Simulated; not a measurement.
Single-point calculation of SnF4

System: SnF4 (I4/mmm, 5 atoms in the cell).
Method: DFT, PBE, plane waves, PAW, Ueff = 4 eV on Sn f.

The structure was built on a prototype by a generator; it need not be a known phase.

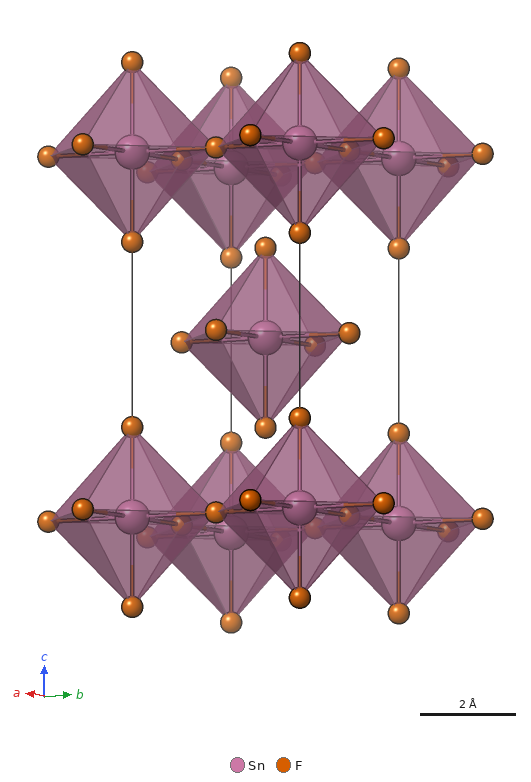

Fig. 1: The structure (polyhedral view of the cell 2 times as large as that of the calculation, set on its symmetry axes, seen at an oblique angle; polyhedra are completed across the faces of the cell). An atom can appear more than once, as a periodic image.

### Input file
```yaml
crystal:
  lattice:
    - [-2.05143544537, 2.05143544537, 3.863475128764]
    - [2.05143544537, -2.05143544537, 3.863475128764]
    - [2.05143544537, 2.05143544537, -3.863475128764]
  atoms:
    - { symbol: Sn, position: [-2.074744905958e-19, -2.074744905958e-19, 8.572117720337e-34] }
    - { symbol: F, position: [0.5, -2.074744905958e-19, 0.5] }
    - { symbol: F, position: [-2.074744905958e-19, 0.5, 0.5] }
    - { symbol: F, position: [0.2461623058217, 0.2461623058217, -7.026843879972e-34] }
    - { symbol: F, position: [0.7538376941783, 0.7538376941783, -6.876014630022e-34] }
basis:
  ecutwfc: 420
  ecutrho_ratio: 4
kpoints:
  mp_grid: { grid: [8, 8, 8] }
hamiltonian:
  xc: pbe
  hubbard: { sites: [{ species: Sn, l: f, u_eff: 4.0 }] }
scf:
  occupations: { method: gaussian, width: 0.05 }
  max_iter: 80
output:
  forces: true
  stress: true
```

Launched with:
```bash
dft run input.yaml --threads 4 --pin off --max-ram 8192MiB --backend cpu --events-out ev --progress --plain --runs-dir out
```

### The program's output
```
Error: inconsistent input (hamiltonian.hubbard.sites[].l, hamiltonian.hubbard.sites[].shell): the file of Sn doesn't list 4f, and it can't be added: PBE doesn't bind the shell 4f of the free atom, whose level lies at +1.05 eV. Type an atom or ion with it (hamiltonian.pseudopotentials.projection_atoms), take another file or name another shell
```

### What the run reported

- outcome: refused by the program
- space group (tolerance 0.01 Å): I4/mmm (139)
- hardware: 4 threads of Arm Neoverse V2, 24 GiB of memory available, shared host

### Diagnosis

This input holds a deliberate fault: a U on a shell that isn't there (`hamiltonian.hubbard`). The program refused the input: “inconsistent input (hamiltonian.hubbard.sites[].l, hamiltonian.hubbard.sites[].shell): the file of Sn doesn't list 4f, and it can't be added: PBE doesn't bind the shell 4f of the free atom, whose level lies at +1.05 eV …”

Time and hardware: the run behind this (5 atoms in its input) lasted 0.09 s of wall time on 4 threads of Arm Neoverse V2. The machine was shared with other jobs. The program was a development build.
